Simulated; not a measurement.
# Amorphous carbon: distribution of bond angles

Amorphous carbon at 2.92 g/cm³. 150 atoms were melted at 6000 K with Tersoff's potential (1989) and cooled to 300 K at 100 K/ps. After that the atoms were relaxed with PBE in the fixed cell. The density is an input, not a result. At this density PBE finds a pressure of −5.2 GPa: the cell would rather shrink.

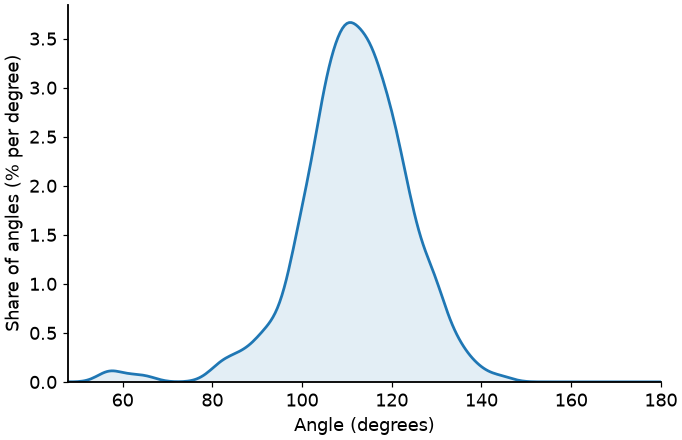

The C–C–C angles average 111.5° with a standard deviation of 12.3°; 60 % of the atoms have four neighbours and 40 % three. The curve is smoothed by 2.5°.

Values given without a source come from calculations.

Cost of the run (relaxation of atoms, PBE, C, 150 atoms, k-mesh 1×1×1, cutoff 420 eV): 17 min of wall time on 4 threads of Arm Neoverse N1, shared host.
